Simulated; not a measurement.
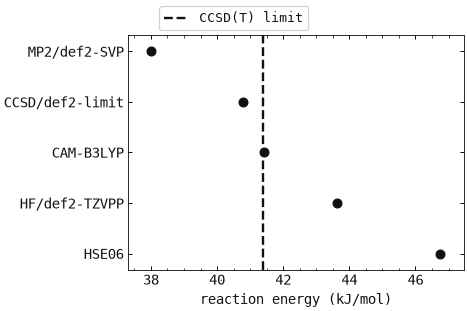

Electronic reaction energy of GeCl₄ ([Cl][Ge]([Cl])([Cl])[Cl]) + NH₃ (N) → GeNH₂Cl₃ ([NH2][Ge]([Cl])([Cl])[Cl]) + HCl (Cl) (SMILES in brackets) at several levels (functionals in def2-TZVPP unless a basis is named), isolated molecules at PBE0-D4 triple-zeta geometries, minima by their frequencies, no zero-point or thermal terms. The line is frozen-core CCSD(T) at the basis limit (MP2 extrapolated from triple and quadruple zeta, plus CCSD(T) less MP2 in a smaller set). The distance of MP2/def2-SVP to the limit includes basis error.

Q: Which level comes closest to the line (CCSD(T) limit), and which misses most?

A: Closest CAM-B3LYP (41.4 kJ/mol), against 41.4 kJ/mol; farthest HSE06 (46.8 kJ/mol).

Q: Give the values.

A:
| level | kJ/mol | less CCSD(T) limit |
| --- | --- | --- |
| MP2/def2-SVP | 38.0 | −3.4 |
| CCSD/def2-limit | 40.8 | −0.6 |
| CAM-B3LYP | 41.4 | 0.0 |
| HF/def2-TZVPP | 43.6 | 2.2 |
| HSE06 | 46.8 | 5.4 |
| CCSD(T) limit | 41.4 | 0.0 |

Known limits of this run: no scalar relativity up to krypton; outer-core shells are correlated without core-valence functions, which makes the correlated values less sure.
